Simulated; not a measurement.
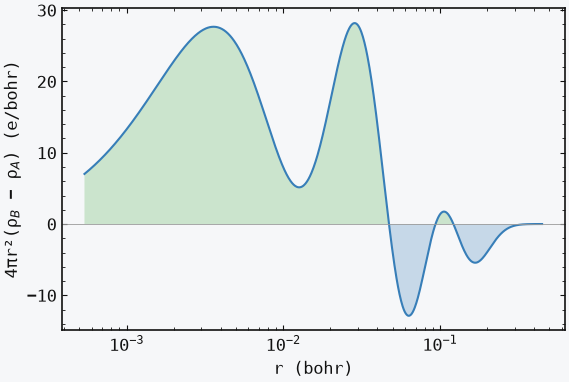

Two nuclei with the same 13 electrons, [Ne] 3s2 3p1 (high spin), were computed: Md⁸⁸⁺; Np⁸⁰⁺. Method: scalar-relativistic Kohn-Sham, r2SCAN, spin-polarised, spherical densities, finite nucleus; computed with the in-house radial solver.

The plot shows the radial density of run B less that of run A; on the logarithmic r axis, areas aren't charges.

Question: Which run is A and which is B? Where does the charge move?

Answer: A is Np⁸⁰⁺; B is Md⁸⁸⁺. B holds 0.83 electrons more than A where the difference is positive (most at r = 0.029 bohr) and 0.83 electrons fewer where it is negative (most at r = 0.063 bohr), with no net change. The larger nuclear charge draws every shell in.

Time and hardware: two timed runs behind this took 0.1 s of wall time each, on one thread of Arm Neoverse V2. The hosts were shared with other jobs.
